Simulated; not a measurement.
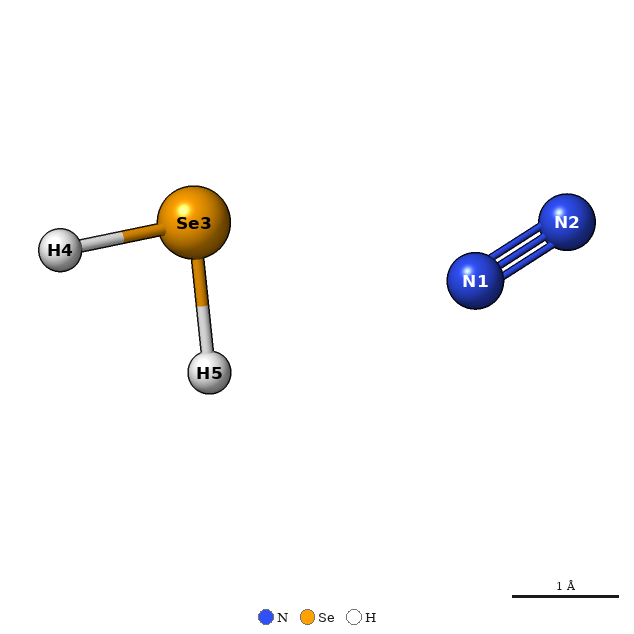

The picture comes from a calculation with the program.

Atoms carry their numbers in the input. Geometry: a pair of rigid molecules at a changed separation.

Which atoms are bonded, and how long are the bonds?

```
  bond  length (Å)   order
 N1–N2       1.089  triple
Se3–H4       1.467  single
Se3–H5       1.466  single
```

The PBE-D4/def2-TZVPPD run behind this (5 atoms in its input) took 1.4 s on 2 threads of Intel Xeon Platinum 8488C. The host was shared with other jobs. The program was a development build.
